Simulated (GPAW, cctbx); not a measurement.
# Convergence of structure factors with the cutoff: WO₂

WO₂ (space group P4₂/mnm, No. 136), with a = 5.007 Å and c = 2.689 Å. Three structure factors of the conventional cell, by PBE in GPAW, with cutoffs from 250 eV to 750 eV on a 4 × 4 × 7 mesh. The cell and the atoms were relaxed with PBE first.

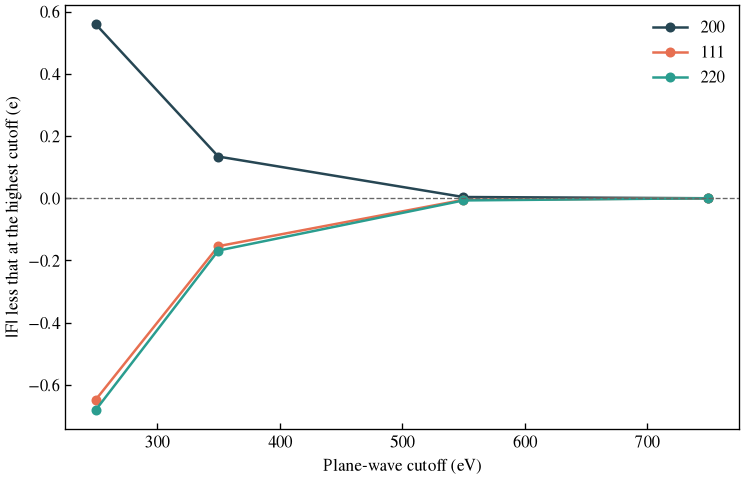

At 250 eV the worst of the three is off by 0.680 e from the last run. From 550 eV on, all three stay within 0.01 e of it. Bonding changes these structure factors by 0.98, 0.84 and 0.66 e, against which the error of the coarsest run isn't small.

Unless a measurement is named, the values are calculated.

Wall times of the underlying runs (WO2), on shared hosts:

| program | run | level | atoms | k-mesh | cutoff | hardware | runs | wall time |
| --- | --- | --- | --- | --- | --- | --- | --- | --- |
| GPAW | SCF and density | PBE | 6 | 7×4×4 | 550 eV | 4 MPI ranks of AMD EPYC 7B13 (Zen 3) | 1 | 22 s |
| cctbx | structure factors | – | – | – | – | 1 thread of AMD EPYC 7B13 (Zen 3) | 4 | 0.29 to 0.34 s each |
| GPAW | SCF and density | PBE | 6 | 7×4×4 | 250 eV | 4 MPI ranks of AMD EPYC 7B13 (Zen 3) | 1 | 7.9 s |
| GPAW | SCF and density | PBE | 6 | 7×4×4 | 350 eV | 4 MPI ranks of AMD EPYC 7B13 (Zen 3) | 1 | 10 s |
| GPAW | SCF and density | PBE | 6 | 7×4×4 | 750 eV | 4 MPI ranks of AMD EPYC 7B13 (Zen 3) | 1 | 19 s |

Each time is that of one step. Some steps read the files of earlier runs, which need not all be listed here.
